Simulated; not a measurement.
**Simulated STM of Hf(0001)-(√3×√3)R30°-Cl, fcc site**

What would an STM show on Hf(0001)-(√3×√3)R30°-Cl, fcc site at several biases?

Program: an electronic-structure code. Level of theory: plane-wave DFT, LDA, built-in PAW, in the first sound run; inputs show where later runs differ. Results are calculated unless marked as measured.

### 1. Set-up

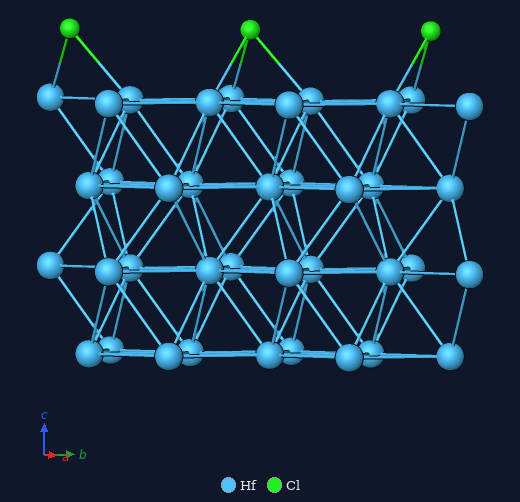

The cell as given, from the side, with the c axis up (hafnium blue, chlorine green). 1×2×1 cells are drawn. Some periodic images of atoms are drawn too.

The cell holds 13 atoms: 12 Hf and 1 Cl. Its edges and angles: a = 5.543 Å, b = 5.543 Å, c = 26.731 Å, α = 90.0°, β = 90.0°, γ = 60.0°. Vacuum lies along c.

Structure file:

```cif
data_structure
_symmetry_space_group_name_H-M 'P 1'
_symmetry_Int_Tables_number 1
_cell_length_a 5.5426
_cell_length_b 5.5426
_cell_length_c 26.7305
_cell_angle_alpha 90.000
_cell_angle_beta 90.000
_cell_angle_gamma 60.000
_cell_volume 711.15
loop_
_atom_site_label
_atom_site_type_symbol
_atom_site_fract_x
_atom_site_fract_y
_atom_site_fract_z
_atom_site_occupancy
Hf1 Hf 0.00000 0.33333 0.31799 1
Hf2 Hf 0.33333 0.66667 0.31799 1
Hf3 Hf 0.66667 0.00000 0.31799 1
Hf4 Hf 0.00000 0.00000 0.41268 1
Hf5 Hf 0.33333 0.33333 0.41268 1
Hf6 Hf 0.66667 0.66667 0.41268 1
Hf7 Hf 0.00000 0.33333 0.50737 1
Hf8 Hf 0.33333 0.66667 0.50737 1
Hf9 Hf 0.66667 0.00000 0.50737 1
Hf10 Hf 0.00000 0.00000 0.60207 1
Hf11 Hf 0.33333 0.33333 0.60207 1
Hf12 Hf 0.66667 0.66667 0.60207 1
Cl13 Cl 0.33333 0.00000 0.68201 1
```

### 2. Relaxing the slab

The structure is relaxed first, because levels and dipoles at a surface follow the positions of the outer atoms.

Contents of input.yaml:

```yaml
crystal:
  lattice:
    - [5.5425625842, 0.0, 0.0]
    - [2.7712812921, 4.8, 0.0]
    - [0.0, 0.0, 26.7305330047]
  atoms:
    - { symbol: Hf, position: [0.0, 0.33333333, 0.3179884216] }
    - { symbol: Hf, position: [0.33333333, 0.66666667, 0.3179884216] }
    - { symbol: Hf, position: [0.66666667, 0.0, 0.3179884216] }
    - { symbol: Hf, position: [0.0, 0.0, 0.4126816326] }
    - { symbol: Hf, position: [0.33333333, 0.33333333, 0.4126816326] }
    - { symbol: Hf, position: [0.66666667, 0.66666667, 0.4126816326] }
    - { symbol: Hf, position: [0.0, 0.33333333, 0.5073748435] }
    - { symbol: Hf, position: [0.33333333, 0.66666667, 0.5073748435] }
    - { symbol: Hf, position: [0.66666667, 0.0, 0.5073748435] }
    - { symbol: Hf, position: [0.0, 0.0, 0.6020680544] }
    - { symbol: Hf, position: [0.33333333, 0.33333333, 0.6020680544] }
    - { symbol: Hf, position: [0.66666667, 0.66666667, 0.6020680544] }
    - { symbol: Cl, position: [0.3333333333, 1.0, 0.6820115784] }
kpoints:
  mp_grid: { grid: [6, 6, 1] }
hamiltonian:
  xc: lda
scf:
  occupations: { method: fermi_dirac, width: 0.1 }
  convergence: { dr2_threshold: 1.0e-08 }
efield:
  axis: 3
  dipole_correction: true
  ramp_position: 0.97
  ramp_width: 0.06
relax:
  f_tol: 0.015
  max_steps: 90
  constraints: [{ sites: [0, 1, 2, 3, 4, 5] }]
output:
  write_potential: true
  write_density: true
  volumetric_format: npy
```

Started as:

```
$ dft run input.yaml --threads 4 --pin off --max-ram 6144MiB --backend cpu --events-out ev --progress --plain --runs-dir out
```

Numbers of over 12 decimals in the logs are rounded to 6 here.

What it wrote:

```text
Engine: dft, aarch64-unknown-linux-gnu
Pseudopotentials: kind: paw
Pseudopotential: Hf, paw, valence charge 26, recommended cutoff 420 eV (normal), Hf.paw
Pseudopotential: Cl, paw, valence charge 7, recommended cutoff 420 eV (normal), Cl.paw
Functional definition: SPW92
  exchange = slater_x
  correlation = pw_c
Crystal: 13 atoms, lattice volume = 711.147 Å³
Basis set: ecut = 420 eV, 13961 PW (Γ)
Bands: 192, of which v1, the nominal top of the filled ones, is band 160 counted from 1 (159 counted from 0)
Symmetry: 6 space group operations
Space group: P31m (ITA 157), of the structure as read, at distance tolerance 8.9e-5 Å
k-points: 7 of 36 (time reversal used)
Non-local potential: Hf, projectors of the file, l = 0: 3, l = 1: 2, l = 2: 2, l = 3: 3
Non-local potential: Cl, projectors of the file, l = 0: 2, l = 1: 2, l = 2: 2
PAW form: soft (Blöchl's): semilocal exchange-correlation on the pseudo side does not see the compensation charge
PAW frozen core: Hf, regenerated for the run's functional, and the local potential with it (the file was generated under x = pbe(κ = 0.804, μ = 0.219515), c = pbe(β = 0.066725))
PAW frozen core: Cl, regenerated for the run's functional, and the local potential with it (the file was generated under x = pbe(κ = 0.804, μ = 0.219515), c = pbe(β = 0.066725))
PAW one-centre angular grid: Hf, 590 points (default); XC on 64 Gauss nodes
PAW one-centre angular grid: Cl, 110 points (default); XC on 64 Gauss nodes
Initial density: superposition of atomic densities (neutral atoms: chi_scale 0, normalization atom), corrected by the library's trained network
Initial wavefunctions: pseudopotential atomic-orbital guess
Functional: x = slater, c = lda
SCF iter   1: F=—  HF=-186762.548736 eV  |F-HF|=—  |Δ(HF+E_count)|=         —  Δρ=8.13e-3  dr2=9.41e0  ethr=1.77e-3  p=0.000 e·Å  D=1.22e-4 V/Å  ΔV_dip=-0.00 eV  dr2_dipole=1.78e-1  V_vac-E_F(+/−)=4.82/4.83 eV  ⟨swp⟩=6.0  Hψ=4951  notcnv=0  defer=11
efield: sawtooth ramp at fractional position 0.9700 (set: `efield.ramp_position`, or a place that a band, a saddle search or an elastic batch's reference lends), width 0.0600; the density the first Hamiltonian is built on has a dipole p = 0.000 e·Å; the dipole correction subtracts the counter field D = 1.22e-4 V/Å, which shifts the + side's vacuum level by -0.00 eV against the − side's; the planar-averaged density in the ramp window peaks in size at 5.1e-5 e/Å³
preconditioner: auto → LDOS  [metal: Δε(μ)=0.025 eV  Ē_g=16.859 eV  σ=0.100 eV  W_gap=0.06  n_scr=164 (ndim 8)  ℏωp=23.9 eV  f_vac=0.550  D(μ)=17.91/eV (n_scr^D=108)  β→1.0]
SCF iter   2: F=—  HF=-186762.298242 eV  |F-HF|=—  |Δ(HF+E_count)|=   2.50e-1  Δρ=2.84e-3  dr2=3.30e-1  ethr=1.77e-3  p=-0.022 e·Å  D=-5.59e-3 V/Å  ΔV_dip=0.15 eV  dr2_dipole=1.86e-2  V_vac-E_F(+/−)=4.66/4.51 eV  ⟨swp⟩=2.7  Hψ=1694  notcnv=0  defer=17
SCF iter   3: F=—  HF=-186762.281833 eV  |F-HF|=—  |Δ(HF+E_count)|=   1.64e-2  Δρ=1.42e-3  dr2=5.61e-2  ethr=1.04e-4  p=-0.010 e·Å  D=-2.64e-3 V/Å  ΔV_dip=0.07 eV  dr2_dipole=4.17e-3  V_vac-E_F(+/−)=4.66/4.59 eV  ⟨swp⟩=2.0  Hψ=2614  notcnv=0  defer=17
SCF iter   4: F=—  HF=-186762.272888 eV  |F-HF|=—  |Δ(HF+E_count)|=   8.95e-3  Δρ=3.61e-4  dr2=2.93e-3  ethr=1.76e-5  p=-0.013 e·Å  D=-3.21e-3 V/Å  ΔV_dip=0.09 eV  dr2_dipole=5.85e-4  V_vac-E_F(+/−)=4.65/4.56 eV  ⟨swp⟩=2.0  Hψ=2403  notcnv=0  defer=17
SCF iter   5: F=—  HF=-186762.272666 eV  |F-HF|=—  |Δ(HF+E_count)|=   2.22e-4  Δρ=1.48e-4  dr2=3.63e-4  ethr=9.20e-7  p=-0.013 e·Å  D=-3.28e-3 V/Å  ΔV_dip=0.09 eV  dr2_dipole=2.89e-5  V_vac-E_F(+/−)=4.64/4.55 eV  ⟨swp⟩=2.0  Hψ=2123  notcnv=0  defer=17
SCF iter   6: F=—  HF=-186762.272653 eV  |F-HF|=—  |Δ(HF+E_count)|=   1.32e-5  Δρ=6.41e-5  dr2=1.06e-4  ethr=1.14e-7  p=-0.013 e·Å  D=-3.22e-3 V/Å  ΔV_dip=0.09 eV  dr2_dipole=2.52e-5  V_vac-E_F(+/−)=4.63/4.55 eV  ⟨swp⟩=2.0  Hψ=2400  notcnv=0  defer=17
SCF iter   7: F=—  HF=-186762.272660 eV  |F-HF|=—  |Δ(HF+E_count)|=   7.61e-6  Δρ=2.08e-5  dr2=1.29e-5  ethr=3.32e-8  p=-0.013 e·Å  D=-3.21e-3 V/Å  ΔV_dip=0.09 eV  dr2_dipole=2.86e-6  V_vac-E_F(+/−)=4.63/4.54 eV  ⟨swp⟩=2.1  Hψ=1658  notcnv=0  defer=17
SCF iter   8: F=—  HF=-186762.272874 eV  |F-HF|=—  |Δ(HF+E_count)|=   2.14e-4  Δρ=7.28e-6  dr2=9.33e-7  ethr=4.04e-9  p=-0.013 e·Å  D=-3.20e-3 V/Å  ΔV_dip=0.09 eV  dr2_dipole=1.02e-10  V_vac-E_F(+/−)=4.63/4.54 eV  ⟨swp⟩=2.1  Hψ=2085  notcnv=0  defer=17
SCF iter   9: F=—  HF=-186762.272874 eV  |F-HF|=—  |Δ(HF+E_count)|=   2.09e-7  Δρ=3.18e-6  dr2=8.90e-8  ethr=2.92e-10  p=-0.013 e·Å  D=-3.20e-3 V/Å  ΔV_dip=0.09 eV  dr2_dipole=9.15e-10  V_vac-E_F(+/−)=4.63/4.54 eV  ⟨swp⟩=2.3  Hψ=2217  notcnv=0  defer=17
SCF iter  10: F=—  HF=-186762.272874 eV  |F-HF|=—  |Δ(HF+E_count)|=   7.57e-8  Δρ=1.85e-6  dr2=3.86e-8  ethr=3.13e-12  p=-0.013 e·Å  D=-3.20e-3 V/Å  ΔV_dip=0.09 eV  dr2_dipole=8.71e-10  V_vac-E_F(+/−)=4.63/4.54 eV  ⟨swp⟩=12.0  Hψ=12645  notcnv=0
SCF iter  11: F=-186762.272874 eV  HF=-186762.272874 eV  |F-HF|=4.71e-9  |Δ(HF+E_count)|=   1.74e-8  Δρ=6.06e-7  dr2=5.29e-9  ethr=3.13e-12  p=-0.013 e·Å  D=-3.20e-3 V/Å  ΔV_dip=0.09 eV  dr2_dipole=2.80e-10  V_vac-E_F(+/−)=4.63/4.54 eV  ⟨swp⟩=8.6  Hψ=11227  notcnv=0
SCF 1 converged in 11 iterations: F = -186762.272874 eV  dr2 = 5.29e-9
  greatest PAW one-centre occupation: 0.998 electrons in one spin orbital (limit 2), on the Hf atom at site 2 (counted from 0), in its partial waves of l = 3
relax step   1: F+E_penalty+E_count = -186762.27287430 eV  Δ(F+E_penalty+E_count) = +0.000e0 eV  max|allowed force component| = 1.776e0 eV/Å  Δτ_max = 0.0000 Å  (11 SCF iters, accepted)
Initial density: handed on by an earlier stage of this run
Initial wavefunctions: those handed on with the density
iter 1 solved again at ethr=6.43e-4 eV; its pass at ethr=3.10e-3 eV (dr2=2.05e0 eV) is discarded
SCF iter   1: F=—  HF=-186762.864894 eV  |F-HF|=—  |Δ(HF+E_count)|=         —  Δρ=4.86e-3  dr2=2.43e0  ethr=6.43e-4  p=-0.013 e·Å  D=-3.20e-3 V/Å  ΔV_dip=0.09 eV  dr2_dipole=4.80e-1  V_vac-E_F(+/−)=4.64/4.55 eV  ⟨swp⟩=1.0  Hψ=3904  notcnv=0  defer=15
efield: sawtooth ramp at fractional position 0.9700 (set: `efield.ramp_position`, or a place that a band, a saddle search or an elastic batch's reference lends), width 0.0600; the density the first Hamiltonian is built on has a dipole p = -0.013 e·Å; the dipole correction subtracts the counter field D = -3.20e-3 V/Å, which shifts the + side's vacuum level by +0.09 eV against the − side's; the planar-averaged density in the ramp window peaks in size at 4.8e-7 e/Å³
[...]
SCF iter   1: F=—  HF=-186763.115019 eV  |F-HF|=—  |Δ(HF+E_count)|=         —  Δρ=1.00e-3  dr2=1.18e-1  ethr=3.25e-4  p=0.064 e·Å  D=1.63e-2 V/Å  ΔV_dip=-0.44 eV  dr2_dipole=2.78e-2  V_vac-E_F(+/−)=4.13/4.57 eV  ⟨swp⟩=2.3  Hψ=1945  notcnv=0  defer=25
efield: sawtooth ramp at fractional position 0.9700 (set: `efield.ramp_position`, or a place that a band, a saddle search or an elastic batch's reference lends), width 0.0600; the density the first Hamiltonian is built on has a dipole p = 0.064 e·Å; the dipole correction subtracts the counter field D = 1.63e-2 V/Å, which shifts the + side's vacuum level by -0.44 eV against the − side's; the planar-averaged density in the ramp window peaks in size at 3.8e-7 e/Å³
preconditioner: auto → LDOS  [metal: Δε(μ)=0.028 eV  Ē_g=16.810 eV  σ=0.100 eV  W_gap=0.07  n_scr=164 (ndim 8)  ℏωp=23.9 eV  f_vac=0.568  D(μ)=16.67/eV (n_scr^D=94)  β→1.0]
SCF iter   2: F=—  HF=-186763.111475 eV  |F-HF|=—  |Δ(HF+E_count)|=   3.54e-3  Δρ=3.95e-4  dr2=4.66e-3  ethr=3.70e-5  p=0.058 e·Å  D=1.48e-2 V/Å  ΔV_dip=-0.40 eV  dr2_dipole=1.20e-4  V_vac-E_F(+/−)=4.17/4.57 eV  ⟨swp⟩=1.9  Hψ=1560  notcnv=0  defer=25
SCF iter   3: F=—  HF=-186763.111292 eV  |F-HF|=—  |Δ(HF+E_count)|=   1.82e-4  Δρ=2.54e-4  dr2=1.20e-3  ethr=1.46e-6  p=0.061 e·Å  D=1.56e-2 V/Å  ΔV_dip=-0.42 eV  dr2_dipole=2.54e-5  V_vac-E_F(+/−)=4.15/4.57 eV  ⟨swp⟩=2.7  Hψ=2320  notcnv=0  defer=25
SCF iter   4: F=—  HF=-186763.111011 eV  |F-HF|=—  |Δ(HF+E_count)|=   2.81e-4  Δρ=4.56e-5  dr2=1.04e-4  ethr=3.75e-7  p=0.060 e·Å  D=1.53e-2 V/Å  ΔV_dip=-0.41 eV  dr2_dipole=2.65e-5  V_vac-E_F(+/−)=4.16/4.57 eV  ⟨swp⟩=2.0  Hψ=2304  notcnv=0  defer=25
SCF iter   5: F=—  HF=-186763.110984 eV  |F-HF|=—  |Δ(HF+E_count)|=   2.66e-5  Δρ=1.37e-5  dr2=2.09e-6  ethr=3.26e-8  p=0.060 e·Å  D=1.53e-2 V/Å  ΔV_dip=-0.41 eV  dr2_dipole=4.73e-9  V_vac-E_F(+/−)=4.16/4.57 eV  ⟨swp⟩=2.0  Hψ=1985  notcnv=0  defer=25
SCF iter   6: F=—  HF=-186763.111191 eV  |F-HF|=—  |Δ(HF+E_count)|=   2.06e-4  Δρ=5.52e-6  dr2=4.90e-7  ethr=6.54e-10  p=0.060 e·Å  D=1.54e-2 V/Å  ΔV_dip=-0.41 eV  dr2_dipole=5.92e-9  V_vac-E_F(+/−)=4.15/4.57 eV  ⟨swp⟩=2.0  Hψ=2359  notcnv=0  defer=25
SCF iter   7: F=—  HF=-186763.111191 eV  |F-HF|=—  |Δ(HF+E_count)|=   1.02e-7  Δρ=2.15e-6  dr2=8.02e-8  ethr=1.54e-10  p=0.060 e·Å  D=1.54e-2 V/Å  ΔV_dip=-0.41 eV  dr2_dipole=1.43e-8  V_vac-E_F(+/−)=4.15/4.57 eV  ⟨swp⟩=2.0  Hψ=2339  notcnv=0  defer=25
SCF iter   8: F=—  HF=-186763.111191 eV  |F-HF|=—  |Δ(HF+E_count)|=   9.81e-9  Δρ=7.90e-7  dr2=1.02e-8  ethr=2.52e-11  p=0.060 e·Å  D=1.54e-2 V/Å  ΔV_dip=-0.41 eV  dr2_dipole=5.69e-11  V_vac-E_F(+/−)=4.15/4.57 eV  ⟨swp⟩=2.1  Hψ=2225  notcnv=0  defer=25
SCF iter   9: F=-186763.111191 eV  HF=-186763.111191 eV  |F-HF|=3.58e-9  |Δ(HF+E_count)|=  8.44e-10  Δρ=3.59e-7  dr2=3.91e-9  ethr=3.13e-12  p=0.060 e·Å  D=1.54e-2 V/Å  ΔV_dip=-0.41 eV  dr2_dipole=6.76e-10  V_vac-E_F(+/−)=4.15/4.57 eV  ⟨swp⟩=10.9  Hψ=11199  notcnv=0
SCF 6 converged in 9 iterations: F = -186763.111191 eV  dr2 = 3.91e-9
  greatest PAW one-centre occupation: 0.998 electrons in one spin orbital (limit 2), on the Hf atom at site 1 (counted from 0), in its partial waves of l = 3
relax step   6: F+E_penalty+E_count = -186763.11119076 eV  Δ(F+E_penalty+E_count) = -7.129e-3 eV  max|allowed force component| = 9.038e-3 eV/Å  Δτ_max = 0.0221 Å  (9 SCF iters, accepted)
NSCF: frozen V_eff on 7 k-points
the band table was solved once a step of the walk had ended and its energy, with any forces and stress, was formed, with the checks that follow a solve (5154 applications of the Hamiltonian). They found nothing against the state; the energy, forces and stress were not computed again (output.eigenvalues in the input reference)
WARN: The output density's exchange-correlation potential varies sharply where the density is thin. Do not read a vacuum level from v_tot or v_xc, or from such a field of the output density. On a cell that repeats whose density bears no net charge and no dipole along the vacuum's axis use v_es (v_loc + v_h of the components); under efield.dipole_correction with no amplitude use v_es + v_field, which holds any externa [...]
SCF converged after 9 iterations
Free energy (F): -186763.111191 eV
Harris-Foulkes:  -186763.111191 eV  (|F-HF|=3.58e-9)
Internal energy: -186762.574628 eV  (E = F + TS)
E sigma→0 (E₀):  -186762.842909 eV
Entropy (-TS):   -0.536563 eV (-41.274 meV/atom)
Fermi energy:    5.052026 eV
Dipole field:    D = 0.015364 V/Å  (p = 0.060383 e·Å, saw-weighted, corrected)
Work function:   Φ+ = 4.1544 eV   Φ− = 4.5651 eV
Levels:          The Fermi level and band energies are counted from a zero that moves with the ramp; work functions are not
--- Per-component energies (eV) ---
  E_band       = -4226.223833
  E_kinetic    = 5260.226782
  E_local      = -676163.352866  (includes V_loc(G=0)·N_el)
  E_nonlocal   = -14764.098873
  E_hartree    = 333891.610410
  E_xc         = -3672.391023
  E_vxc        = -3314.182429  (∫ρ·V_xc dr)
  E_paw        = -80855.581300  (= ΣΔE_a)
  E_vpaw       = 16966.976125  (= ΣTr[D̂ρ^β])
  E_aug_tail   = 0.000082  (compensation charges beyond the density's cutoff)
  E_efield     = 0.000464  (sawtooth field / dipole correction)
  E_vefield    = 5.009690  (∫n·V_field dr)
  E_ewald      = 249511.334293
  E_core_change = 29.677403  (= ΣΔE_core)
  E_smearing   = -0.536563  (= −TS)
  E_closure    = -0.000000  (closes the sum)
  Σ components = -186763.111191   (vs F -186763.111191, Δ=0.00e0)
--- Forces (eV/Å), atoms counted from 1 ---
  atom   1  Hf    -0.02023273     0.03504411     1.07521636
  atom   2  Hf    -0.02023273    -0.03504411     1.07521636
  atom   3  Hf     0.04046546     0.00000000     1.07521636
  atom   4  Hf    -0.08972861     0.00000000    -1.07734038
  atom   5  Hf     0.04486431     0.07770726    -1.07734038
  atom   6  Hf     0.04486431    -0.07770726    -1.07734038
  atom   7  Hf     0.00451902    -0.00782717    -0.00214094
  atom   8  Hf     0.00451902     0.00782717    -0.00214094
  atom   9  Hf    -0.00903803     0.00000000    -0.00214094
  atom  10  Hf     0.00397046     0.00000000     0.00532787
  atom  11  Hf    -0.00198523    -0.00343852     0.00532787
  atom  12  Hf    -0.00198523     0.00343852     0.00532787
  atom  13  Cl     0.00000000     0.00000000    -0.00233327
  max |Σ_I F_I| component: 8.55e-4 eV/Å
--- Band table (eV; the first three rows and the last of 7) ---
  k-point 0: bands = [... 156 lower, 5.0380, 5.1399, 5.1455, 5.1455, 5.2166, 5.2327, 5.2622, 5.4752, ... 28 higher]
  k-point 1: bands = [... 156 lower, 4.8469, 4.9776, 5.0135, 5.0697, 5.2916, 5.4299, 5.4791, 5.5023, ... 28 higher]
  k-point 2: bands = [... 156 lower, 4.5688, 4.7221, 4.7907, 5.1257, 5.1864, 5.3001, 5.3496, 5.4453, ... 28 higher]
  k-point 6: bands = [... 156 lower, 4.4350, 4.9905, 4.9905, 5.0696, 5.1382, 5.1382, 5.6308, 5.6532, ... 28 higher]
--- Relaxed structure (6 steps of the walk, 6 accepted, 0 SCFs on fresh bases) ---
  F+E_penalty+E_count = -186763.11119076 eV   max|allowed force component| = 9.038e-3 eV/Å
  atoms:
    - { symbol: Hf, position: [-2.7755575615628914e-17, 0.333333, 0.317988] }
    - { symbol: Hf, position: [0.333333, 0.666667, 0.317988] }
    - { symbol: Hf, position: [0.666667, 0.0, 0.317988] }
    - { symbol: Hf, position: [1.6666666309170168e-9, 0.0, 0.4126816326] }
    - { symbol: Hf, position: [0.333333, 0.333333, 0.4126816326] }
    - { symbol: Hf, position: [0.666667, 0.666667, 0.4126816326] }
    - { symbol: Hf, position: [0.00468876, 0.328645, 0.506367] }
    - { symbol: Hf, position: [0.333333, 0.671355, 0.506367] }
    - { symbol: Hf, position: [0.661978, 0.0, 0.506367] }
    - { symbol: Hf, position: [-0.012924, 0.0, 0.592584] }
    - { symbol: Hf, position: [0.333333, 0.346257, 0.592584] }
    - { symbol: Hf, position: [0.679590, 0.653743, 0.592584] }
    - { symbol: Cl, position: [0.333333, 1.0, 0.656255] }
```

It took 3.1 min on 4 threads of Arm Neoverse V2, shared host; peak memory 2.9 GiB; 12 min of CPU time.

This run has no spin polarisation although its electron count is odd.

The steps of the relaxation:

```tsv
step	energy less that of the first step (eV)	largest force component (eV/Å)
1	0.0000	1.7762
2	-0.4716	1.3601
3	-0.6975	0.6706
4	-0.8177	0.1644
5	-0.8312	0.2425
6	-0.8383	0.0090
```

Forces are held to the 6 operations that the run works with; a distortion that breaks them can't arise in this run.

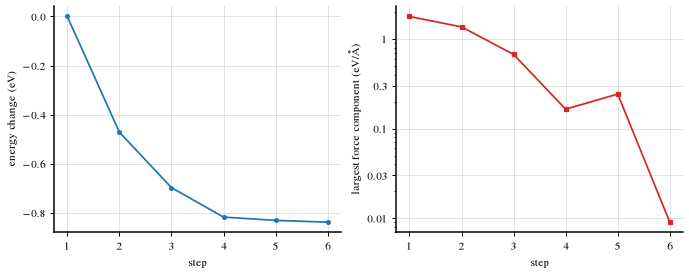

Energy and largest force along the relaxation.

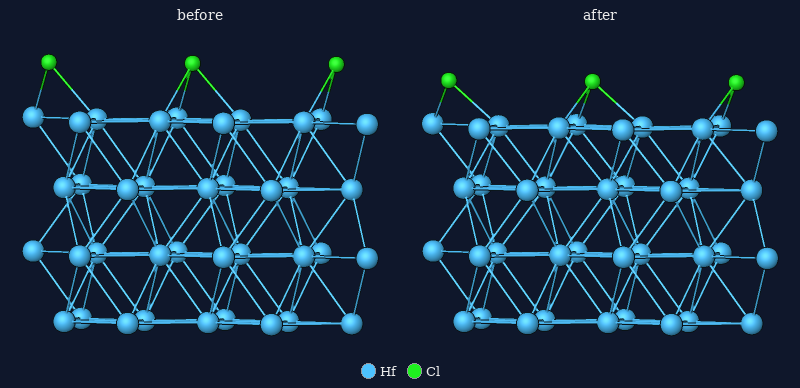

Before and after, at one scale.

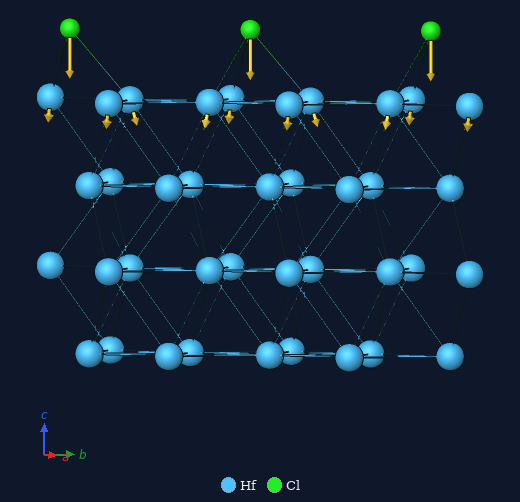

Displacements in the relaxation, exaggerated; the longest in the cell stands for 0.69 Å. 1×2×1 cells are drawn. Some periodic images of atoms are drawn too.

The atoms that moved most (Å):

```tsv
atom	dx	dy	dz	length
Cl13	0.000	0.000	-0.688	0.688
Hf11	0.036	0.062	-0.254	0.263
Hf12	0.036	-0.062	-0.254	0.263
Hf10	-0.072	0.000	-0.254	0.263
Hf9	-0.026	0.000	-0.027	0.037
Hf8	0.013	0.023	-0.027	0.037
Hf7	0.013	-0.023	-0.027	0.037
```

Final coordinates:

```cif
data_structure
_symmetry_space_group_name_H-M 'P 1'
_symmetry_Int_Tables_number 1
_cell_length_a 5.5426
_cell_length_b 5.5426
_cell_length_c 26.7305
_cell_angle_alpha 90.000
_cell_angle_beta 90.000
_cell_angle_gamma 60.000
_cell_volume 711.15
loop_
_atom_site_label
_atom_site_type_symbol
_atom_site_fract_x
_atom_site_fract_y
_atom_site_fract_z
_atom_site_occupancy
Hf1 Hf 0.00000 0.33333 0.31799 1
Hf2 Hf 0.33333 0.66667 0.31799 1
Hf3 Hf 0.66667 0.00000 0.31799 1
Hf4 Hf 0.00000 0.00000 0.41268 1
Hf5 Hf 0.33333 0.33333 0.41268 1
Hf6 Hf 0.66667 0.66667 0.41268 1
Hf7 Hf 0.00469 0.32864 0.50637 1
Hf8 Hf 0.33333 0.67136 0.50637 1
Hf9 Hf 0.66198 0.00000 0.50637 1
Hf10 Hf 0.98708 0.00000 0.59258 1
Hf11 Hf 0.33333 0.34626 0.59258 1
Hf12 Hf 0.67959 0.65374 0.59258 1
Cl13 Cl 0.33333 0.00000 0.65626 1
```

Numbers from this step:

```
energy at zero smearing        : -186762.8429 eV
work function, upper face      : 4.154 eV
work function, lower face      : 4.565 eV
dipole along the normal        : 0.06038 e·Å
step between the vacuum levels : -0.4107 eV
```

The relaxation took 6 steps and lowered the energy by 0.84 eV; the largest force on the free atoms ends at 0.0090 eV/Å.

The work function of the upper face is 4.15 eV.

(Continued in part 2 of 3.)

[Logs are printed without paths, hosts, clocks, repeated set-up lines and the standing remarks that a program may print on its own settings, such as how far it seeks lower states.]

[Hosts, paths, dates, database ids (printed as entryN), source tags and the programs' standing remarks are cut or masked in the printed files.]
